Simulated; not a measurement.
# Dielectric response of SiC (10-10) films, part 4 of 5

How well do thin wurtzite SiC (10-10) films screen a perpendicular field?

Plane-wave DFT, r2SCAN, built-in PAW (the session's first sound run).

So far. Step 14 (Response with the atoms held, 16 atoms, units 4): The induced dipole is that of a conductor 9.96 Å thick. Step 15 (Relaxing the film, 24 atoms, units 6): The gap is 1.81 eV, with the valence edge 5.76 eV and the conduction edge 3.95 eV under the upper vacuum level.

## 17. The relaxed film, single point, 24 atoms, units 6

The next thickness, treated alike, so that differences show the interior and the faces cancel.

input.yaml

```yaml
crystal:
  lattice:
    - [3.08, 0.0, 0.0]
    - [0.0, 5.05, 0.0]
    - [0.0, 0.0, 32.2259106328]
  atoms:
    - { symbol: Si, position: [0.0, 0.0218606035, 0.2873152207] }
    - { symbol: C, position: [0.0, 0.3624018534, 0.2826431529] }
    - { symbol: Si, position: [0.5, 0.4894996622, 0.3050420763] }
    - { symbol: C, position: [0.5, 0.8638570719, 0.3060477366] }
    - { symbol: Si, position: [0.5, 0.0039755418, 0.3629030001] }
    - { symbol: C, position: [0.5, 0.3773652894, 0.3625202918] }
    - { symbol: Si, position: [0.0, 0.4988476832, 0.3896733815] }
    - { symbol: C, position: [0.0, 0.8757930143, 0.3895925855] }
    - { symbol: Si, position: [0.0, 0.0017405369, 0.4449579579] }
    - { symbol: C, position: [0.0, 0.3770138813, 0.4451392972] }
    - { symbol: Si, position: [0.5, 0.5008379509, 0.4725030155] }
    - { symbol: C, position: [0.5, 0.8768069087, 0.4722701835] }
    - { symbol: Si, position: [0.5, 0.0008379509, 0.5274969846] }
    - { symbol: C, position: [0.5, 0.3768069088, 0.5277298165] }
    - { symbol: Si, position: [0.0, 0.5017405371, 0.5550420422] }
    - { symbol: C, position: [0.0, 0.8770138815, 0.5548607029] }
    - { symbol: Si, position: [0.0, -0.0011523165, 0.6103266187] }
    - { symbol: C, position: [0.0, 0.3757930144, 0.6104074144] }
    - { symbol: Si, position: [0.5, 0.5039755421, 0.637097] }
    - { symbol: C, position: [0.5, 0.8773652897, 0.6374797081] }
    - { symbol: Si, position: [0.5, -0.0105003365, 0.6949579237] }
    - { symbol: C, position: [0.5, 0.3638570731, 0.6939522631] }
    - { symbol: Si, position: [0.0, 0.5218606038, 0.7126847795] }
    - { symbol: C, position: [0.0, 0.8624018542, 0.7173568469] }
kpoints:
  mp_grid: { grid: [8, 6, 1] }
hamiltonian:
  xc: r2scan
scf:
  occupations: { method: fixed }
  convergence: { dr2_threshold: 1.0e-09 }
efield:
  axis: 3
  dipole_correction: true
  ramp_position: 0.97
  ramp_width: 0.06
output:
  eigenvalues: true
  dos: { projected: true, e_range: [-7, 7] }
  write_potential: true
  write_density: true
  volumetric_format: npy
checkpoint:
  write: end6.run
  compress: false
  write_wavefunctions: false
```

On the command line:

```
$ dft run input.yaml --threads 8 --pin off --max-ram 12288MiB --backend cpu --events-out ev --progress --plain --runs-dir out
```

Numbers of over 12 decimals in the logs are rounded to 6 here.

The log of the run:

```text
[...]
Crystal: 24 atoms, lattice volume = 501.242 Å³
Basis set: ecut = 500 eV, 12789 PW (Γ), exchange–correlation on 96×160×960 points (64 copies of the dense FFT grid, shifted against one another)
Bands: 72, of which v1, the nominal top of the filled ones, is band 48 counted from 1 (47 counted from 0)
Symmetry: 2 space group operations
[...]
k-point 0: bands = [... 44 lower, 1.5192, 1.6735, 1.7258, 1.7904, 4.8133, 4.8515, 5.0671, 5.4031, ... 20 higher]
  k-point 1: bands = [... 44 lower, 1.3747, 1.5145, 1.6038, 1.6408, 4.7803, 4.7992, 5.1279, 5.3977, ... 20 higher]
  k-point 2: bands = [... 44 lower, 1.0294, 1.2929, 1.5155, 1.6082, 4.5576, 4.5680, 5.2938, 5.3759, ... 20 higher]
  k-point 19: bands = [... 44 lower, -0.3109, -0.3109, 1.5251, 1.5251, 3.6122, 3.6122, 5.7476, 5.7476, ... 20 higher]
[key lines of the parts left out:]
SCF converged after 13 iterations
Free energy (F): -10690.868955 eV
Fermi energy:    1.800000 eV
Dipole field:    D = -0.000000 V/Å  (p = -0.000000 e·Å, saw-weighted, corrected)
Work function:   Φ+ = 5.7643 eV   Φ− = 5.7643 eV
```

Run time: 36 s. Hardware: 8 threads of Arm Neoverse V2, shared host; peak memory 3 GiB; 4.7 min of CPU time.

Running mean over 2.667 Å of the planar mean; the ramp of the sawtooth is left out. Electron's electrostatic potential energy less the highest filled level against z:

```csv
z (Å),electron's electrostatic potential energy less the highest filled level (eV)
4,5.76
6,5.74
8,0.682
10,-7.99
12,-7.59
14,-7.64
16,-7.67
18,-7.63
20,-7.62
22,-8.26
24,-1.11
26,5.71
28,5.76
```

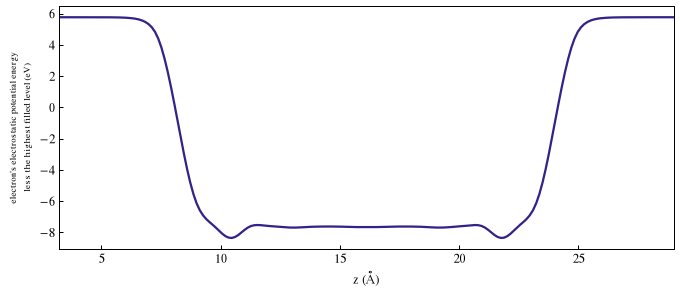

Electron's electrostatic potential energy less the highest filled level against z.

The gap is 1.81 eV, with the valence edge 5.76 eV and the conduction edge 3.95 eV under the upper vacuum level.

## 18. Single point, 24 atoms, units 6, field 0.05 V/Å

input.yaml, as its differences from that of step 17:

```diff
@@ -36,3 +36,3 @@
   occupations: { method: fixed }
-  convergence: { dr2_threshold: 1.0e-09 }
+  convergence: { dr2_threshold: 1.0e-10 }
 efield:
@@ -42,5 +42,4 @@
   ramp_width: 0.06
+  amplitude: 0.05
 output:
-  eigenvalues: true
-  dos: { projected: true, e_range: [-7, 7] }
   write_potential: true
@@ -48,5 +47 @@
   volumetric_format: npy
-checkpoint:
-  write: end6.run
-  compress: false
-  write_wavefunctions: false
```

The log of the run:

```text
[...]
Crystal: 24 atoms, lattice volume = 501.242 Å³
Basis set: ecut = 500 eV, 12789 PW (Γ), exchange–correlation on 96×160×960 points (64 copies of the dense FFT grid, shifted against one another)
Bands: 72, of which v1, the nominal top of the filled ones, is band 48 counted from 1 (47 counted from 0)
Symmetry: 2 space group operations
k-points: 20 of 48 (time reversal used)
[...]
k-point 0: bands = [... 44 lower, 1.5179, 1.6606, 1.7285, 1.8039, 4.7769, 4.8863, 5.0661, 5.4042, ... 20 higher]
  k-point 1: bands = [... 44 lower, 1.3736, 1.5007, 1.6062, 1.6548, 4.7339, 4.8451, 5.1255, 5.3991, ... 20 higher]
  k-point 2: bands = [... 44 lower, 1.0283, 1.2953, 1.4992, 1.6246, 4.5069, 4.6183, 5.2914, 5.3759, ... 20 higher]
  k-point 19: bands = [... 44 lower, -0.3382, -0.2820, 1.4764, 1.5736, 3.5642, 3.6600, 5.7438, 5.7494, ... 20 higher]
[key lines of the parts left out:]
SCF converged after 13 iterations
Free energy (F): -10690.870507 eV
Fermi energy:    1.817387 eV
Dipole field:    D = 0.022419 V/Å  (p = 0.062101 e·Å, saw-weighted, corrected)
```

Run time: 33 s. Hardware: 8 threads; peak memory 3.1 GiB; 4.4 min of CPU time.

The dipole is 0.0621 e·Å, and the gap on the mesh 1.747 eV.

## 19. Atoms held, 24 atoms, units 6, field -0.05 V/Å

input.yaml, as its differences from that of step 18:

```diff
@@ -42,3 +42,3 @@
   ramp_width: 0.06
-  amplitude: 0.05
+  amplitude: -0.05
 output:
```

The log of the run:

```text
[...]
Crystal: 24 atoms, lattice volume = 501.242 Å³
Basis set: ecut = 500 eV, 12789 PW (Γ), exchange–correlation on 96×160×960 points (64 copies of the dense FFT grid, shifted against one another)
Bands: 72, of which v1, the nominal top of the filled ones, is band 48 counted from 1 (47 counted from 0)
Symmetry: 2 space group operations
k-points: 20 of 48 (time reversal used)
[...]
k-point 0: bands = [... 44 lower, 1.5179, 1.6606, 1.7285, 1.8039, 4.7769, 4.8863, 5.0661, 5.4042, ... 20 higher]
  k-point 1: bands = [... 44 lower, 1.3736, 1.5007, 1.6062, 1.6548, 4.7339, 4.8451, 5.1255, 5.3991, ... 20 higher]
  k-point 2: bands = [... 44 lower, 1.0283, 1.2953, 1.4992, 1.6246, 4.5069, 4.6183, 5.2914, 5.3759, ... 20 higher]
  k-point 19: bands = [... 44 lower, -0.3382, -0.2820, 1.4764, 1.5736, 3.5642, 3.6600, 5.7438, 5.7494, ... 20 higher]
[key lines of the parts left out:]
SCF converged after 13 iterations
Free energy (F): -10690.870507 eV
Fermi energy:    1.817387 eV
Dipole field:    D = -0.022419 V/Å  (p = -0.062101 e·Å, saw-weighted, corrected)
```

Elapsed: 33 s, on 8 threads; peak memory 3.1 GiB; 4.4 min of CPU time.

The dipole is -0.0621 e·Å, and the gap on the mesh 1.747 eV.

## 20. Response with the atoms held, 24 atoms, units 6

This step: plane-wave DFT, r2SCAN, built-in PAW; response to a field along the normal, atoms held.

Local field over the applied field, running mean. From the potentials at -0.05 and 0.05 V/Å; running mean over 2.667 Å, taken twice. The local field over applied field by z:

```csv
z (Å),local field over applied field
5,0.987
6,0.929
7,0.765
8,0.506
9,0.266
10,0.145
11,0.125
12,0.134
13,0.143
14,0.148
15,0.150
16,0.151
17,0.150
18,0.148
19,0.144
20,0.136
21,0.126
22,0.133
23,0.228
24,0.445
25,0.712
26,0.902
27,0.980
```

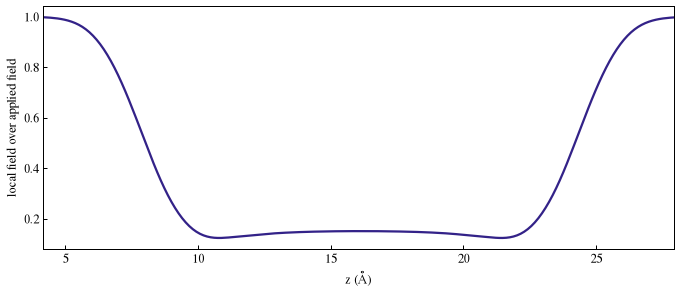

Local field over applied field, plotted against z.

The induced dipole is that of a conductor 14.45 Å thick.

## 21. Field on, atoms free, 24 atoms, units 6, field 0.05 V/Å

This step: plane-wave DFT, r2SCAN, built-in PAW.

The same pair of relaxations in the field for this thickness.

input.yaml, as its differences from that of step 19:

```diff
@@ -42,3 +42,6 @@
   ramp_width: 0.06
-  amplitude: -0.05
+  amplitude: 0.05
+relax:
+  f_tol: 0.0006
+  max_steps: 70
 output:
```

The log of the run:

```text
[...]
Crystal: 24 atoms, lattice volume = 501.242 Å³
Basis set: ecut = 500 eV, 12789 PW (Γ), exchange–correlation on 96×160×960 points (64 copies of the dense FFT grid, shifted against one another)
Bands: 72, of which v1, the nominal top of the filled ones, is band 48 counted from 1 (47 counted from 0)
Symmetry: 2 space group operations
k-points: 20 of 48 (time reversal used)
[...]
- { symbol: Si, position: [0.0, -0.00114914, 0.610334] }
    - { symbol: C, position: [0.0, 0.375796, 0.610403] }
    - { symbol: Si, position: [0.5, 0.503967, 0.637118] }
    - { symbol: C, position: [0.5, 0.877360, 0.637465] }
    - { symbol: Si, position: [0.5, -0.010513, 0.694962] }
    - { symbol: C, position: [0.5, 0.363835, 0.693951] }
    - { symbol: Si, position: [0.0, 0.521795, 0.712712] }
    - { symbol: C, position: [0.0, 0.862329, 0.717322] }
[key lines of the parts left out:]
SCF converged after 2 iterations
Free energy (F): -10690.870592 eV
Fermi energy:    1.808807 eV
Dipole field:    D = 0.023647 V/Å  (p = 0.065502 e·Å, saw-weighted, corrected)
```

The job ended after 79 s (8 threads; peak memory 3 GiB; 10 min of CPU time).

Hardly anything moved in the relaxation; the energy changed by under 0.2 meV an atom.

The relaxation took 4 steps and lowered the energy by 8.5e-5 eV; the largest force on the free atoms ends at 2.8e-4 eV/Å.

The dipole is 0.0655 e·Å, and the gap on the mesh 1.774 eV.

## 22. Relaxing in the field, 24 atoms, units 6, field -0.05 V/Å

The opposite sign, again from the field-free geometry; the difference of the two cancels what relaxes without a field.

input.yaml, as its differences from that of step 21:

```diff
@@ -42,3 +42,3 @@
   ramp_width: 0.06
-  amplitude: 0.05
+  amplitude: -0.05
 relax:
```

The log of the run:

```text
[...]
Crystal: 24 atoms, lattice volume = 501.242 Å³
Basis set: ecut = 500 eV, 12789 PW (Γ), exchange–correlation on 96×160×960 points (64 copies of the dense FFT grid, shifted against one another)
Bands: 72, of which v1, the nominal top of the filled ones, is band 48 counted from 1 (47 counted from 0)
Symmetry: 2 space group operations
k-points: 20 of 48 (time reversal used)
[...]
- { symbol: Si, position: [0.0, -0.00116059, 0.610320] }
    - { symbol: C, position: [0.0, 0.375782, 0.610414] }
    - { symbol: Si, position: [0.5, 0.503982, 0.637077] }
    - { symbol: C, position: [0.5, 0.877366, 0.637496] }
    - { symbol: Si, position: [0.5, -0.010481, 0.694956] }
    - { symbol: C, position: [0.5, 0.363885, 0.693957] }
    - { symbol: Si, position: [0.0, 0.521932, 0.712661] }
    - { symbol: C, position: [0.0, 0.862480, 0.717394] }
[key lines of the parts left out:]
SCF converged after 2 iterations
Free energy (F): -10690.870592 eV
Fermi energy:    1.808807 eV
Dipole field:    D = -0.023647 V/Å  (p = -0.065502 e·Å, saw-weighted, corrected)
```

The job ended after 79 s (8 threads; peak memory 3 GiB; 10 min of CPU time).

Hardly anything moved in the relaxation; the energy changed by under 0.2 meV an atom.

The relaxation took 4 steps and lowered the energy by 8.5e-5 eV; the largest force on the free atoms ends at 2.8e-4 eV/Å.

The dipole is -0.0655 e·Å, and the gap on the mesh 1.774 eV.

## 23. Response with the atoms relaxed, 24 atoms, units 6

This step: plane-wave DFT, r2SCAN, built-in PAW; response to a field along the normal, atoms relaxed.

Numbers from this step:

```
equivalent conductor thickness p/(ε₀AE) : 15.24 Å
inner field over outer field            : 0.1016
local ε in the middle                   : 9.841
```

Local field over the applied field, running mean. From the potentials at -0.05 and 0.05 V/Å; running mean over 2.667 Å, taken twice. The local field over applied field by z:

```csv
z (Å),local field over applied field
5,0.988
6,0.929
7,0.763
8,0.479
9,0.230
10,0.0916
11,0.0743
12,0.0824
13,0.0968
14,0.101
15,0.102
16,0.101
17,0.102
18,0.102
19,0.0978
20,0.0891
21,0.0735
22,0.0838
23,0.186
24,0.414
25,0.704
26,0.900
27,0.981
```

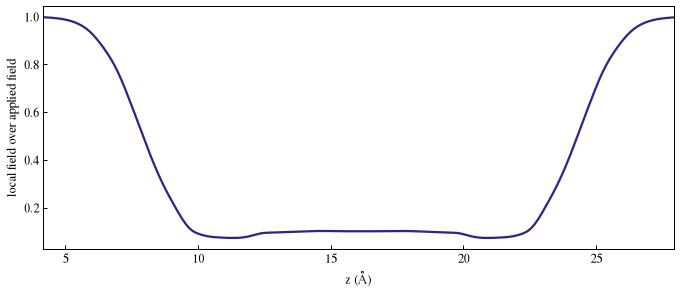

Local field over applied field, plotted against z.

The induced dipole is that of a conductor 15.24 Å thick.

## 24. Electronic ε from the series

This step: plane-wave DFT, r2SCAN, built-in PAW; permittivity from the thickness series, atoms held.

Each added layer adds t(1 − 1/ε) to the dipole term, so the slope against thickness gives ε without a choice of where the film ends.

This step gave:

```yaml
slope: 0.8428
intercept_of_the_fit: 2.644 Å
eps_of_the_interior: 6.360
```

Equivalent conductor thickness against distance between the outer atoms:

```csv
distance between the outer atoms (Å),equivalent conductor thickness (Å)
6.02,7.71
8.68,9.96
14.01,14.4
```

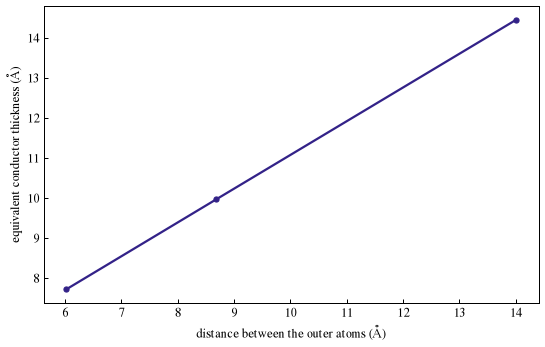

Equivalent conductor thickness, plotted against distance between the outer atoms.

By hand, from the thinnest and the thickest film: slope = (14.449 − 7.713) / (14.009 − 6.017) = 0.843, so ε = 1/(1 − 0.843) = 6.36.

## 25. Static ε from the series

This step: plane-wave DFT, r2SCAN, built-in PAW; permittivity from the thickness series, atoms relaxed.

The same fit for the relaxed films. The nearer its slope lies to 1, the more ε hangs on small errors.

Numbers from this step:

| Quantity | Value |
| --- | --- |
| slope | 0.8971 |
| intercept of the fit | 2.673 Å |
| ε of the interior | 9.719 |

Table of equivalent conductor thickness by distance between the outer atoms:

```csv
distance between the outer atoms (Å),equivalent conductor thickness (Å)
6.02,8.07
14.01,15.2
```

By hand, from the thinnest and the thickest film: slope = (15.241 − 8.071) / (14.009 − 6.017) = 0.897, so ε = 1/(1 − 0.897) = 9.72. One nm of such a film has the capacitance of 3.9/9.72 = 0.40 nm of SiO₂ (its equivalent oxide thickness).

(Part 4 of 5 ends here.)

[Logs are printed without paths, hosts, clocks, repeated set-up lines and the standing remarks that a program may print on its own settings, such as how far it seeks lower states.]

[Hosts, paths, dates, database ids (printed as entryN), source tags and the programs' standing remarks are cut or masked in the printed files.]

[Maps of the electrostatic potential energy from the program leave out the sawtooth potential of an applied field or a dipole correction, so their vacuum need not be flat; planar profiles and work functions include it.]
